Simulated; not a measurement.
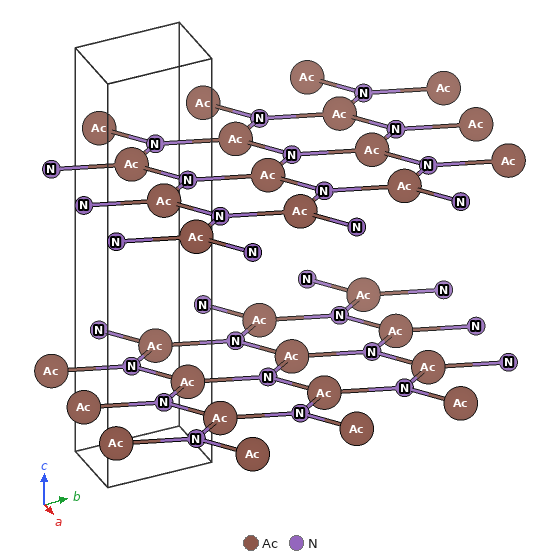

The compound is AcN (space group P6_3/mmc, No. 194), taken as coordinates from a relaxation at fixed volume with DFT PBEsol, scalar-relativistic, plane waves, PAW; the starting structure was generated, so it need not be a known form of this composition.

Bonds are taken as Ac–N below 2.7 Å. The graph is simplified in the usual way: terminal and isolated atoms are pruned, two-connected atoms become edges.

**What kind of net remains, and which atoms are its nodes?**

A uninodal 3-connected, two-periodic (layers) net: Ac and N are 3-connected nodes.

**Does the net have a name?**

It is the hcb net, known from graphene.

**How do the layers lie?**

The layers lie parallel to (001).

**How many nodes does the smallest cycle have?**

Six.

The simplified net, drawn on the atoms' positions. Nodes are coloured by element. One layer is drawn. Short stubs are edges that leave the cut-out.

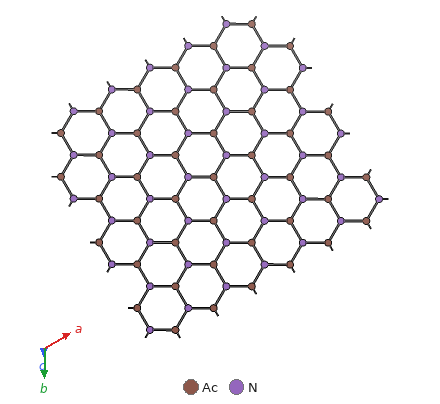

The PBEsol fixed-volume relaxation behind this (4 atoms in its input) took 40 s of wall time on 4 threads of Arm Neoverse N1. Launch command: `dft run input.yaml --threads 4 --pin off --max-ram 4096MiB --backend cpu --events-out ev --progress --plain --runs-dir out`. The host was shared with other jobs. The program was a development build.
